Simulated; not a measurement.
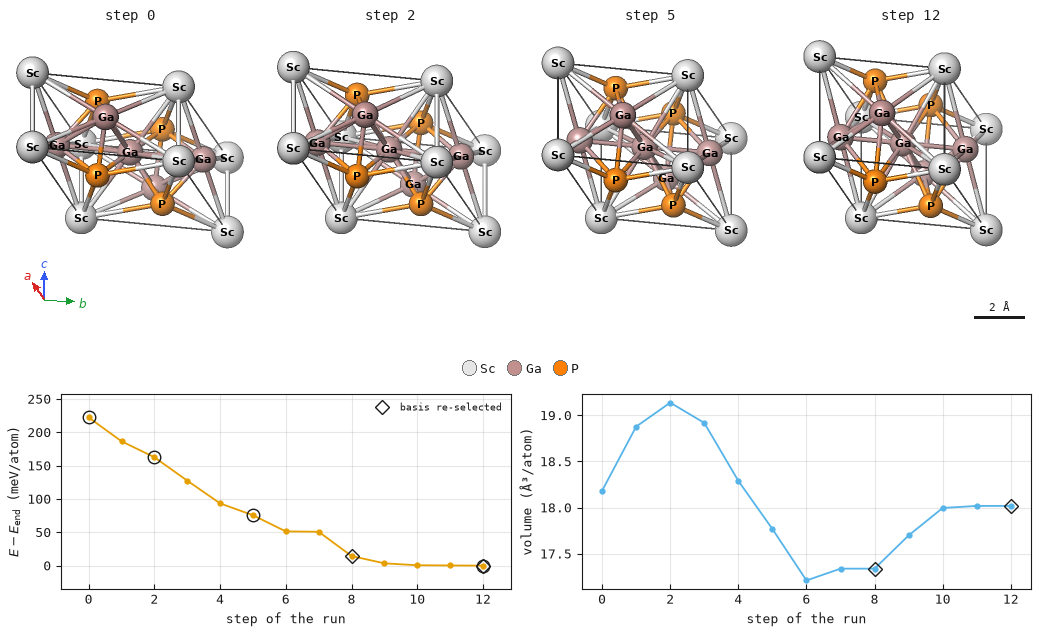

Frames of a relaxation of solid ScGa3P2 (a generated structure, set up in P6/mmm) (coarse preliminary run), marked on the history of the run. A ball-and-stick model of the cell of the calculation, seen from a free direction.

Level of theory: DFT PBE, scalar-relativistic, plane waves, PAW. Settings: plane-wave cutoff 420 eV; k-point mesh 3 × 3 × 6; occupations gaussian; smearing width 0.1 eV; no spin polarisation; cell and atoms relaxed; force threshold 0.04 eV/Å; at most 70 steps.

**What happens along the run?**

The energy falls by 222 meV per atom in 10 accepted moves (12 points after the start). All forces vanish by symmetry, so only the cell relaxes. The pressure goes from 5.84 to 0.20 GPa. The SCF was repeated twice at an unchanged geometry on a basis and grid sized afresh for the cell, which shifted the energy by 36.4 meV per atom at most. No atom moves by more than 0.005 Å relative to the cell. The volume changes by −0.9 %, with a = b 6.015 → 5.144 Å (−14.5 %), c 3.482 → 4.717 Å (+35.5 %). Some distances before and after: Sc–Sc 3.482 → 4.717 Å, P–Sc 3.473 → 2.970 Å, P–P 3.473 → 2.970 Å, Ga–Ga 3.008 → 2.572 Å. Among the angles between lasting bonds that change: Ga–P–Ga 90.1° → 115.6°, Ga–P–Ga 138.6° → 149.1°. The space group stays P6/mmm (No. 191). Cost: 20 s on 1 thread of AMD EPYC 9R45 96-Core Processor (Zen 5), on a shared host, peak memory 0.47 GiB. Energy changes below include the shifts from bases selected anew. From step 0 to 2: volume +5.2 %, energy −59.7 meV per atom. From step 2 to 5: volume −7.2 %, energy −87.0 meV per atom. From step 5 to 12: volume +1.4 %, energy −75.6 meV per atom.
